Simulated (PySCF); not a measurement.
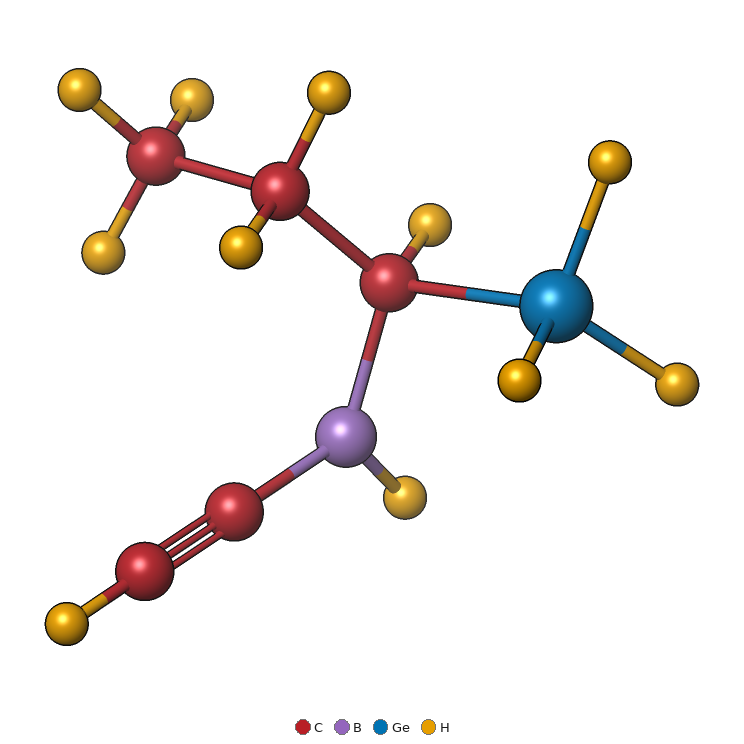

Computed geometry: GFN2-xTB optimisation. No frequency run is at hand to confirm it as a minimum. Method: B3LYP/def2-SVPD, gas phase (PySCF 2.14.0). Excitations: vertical, linear response.

Q: Give the HOMO energy (Kohn–Sham orbital) at this level.

A: −7.58 eV.

Q: Estimate the mean static polarisability.

A: 105.7 bohr³.

Q: Estimate the brightest of the 8 lowest singlets.

A: 5.16 eV.

Q: Estimate the dipole moment.

A: 0.91 D.

The geometry is semi-empirical. Around B, Ge such bond lengths and angles can be off by a tenth of an ångström or more and by several degrees, and values that hang on the shape move with them.

The TDDFT B3LYP/def2-SVPD run behind this (18 atoms in its input) needed 1.7 min of wall time on one thread of Arm Neoverse N1, with a peak memory of 1 GiB. The host was shared, so the time is rough.
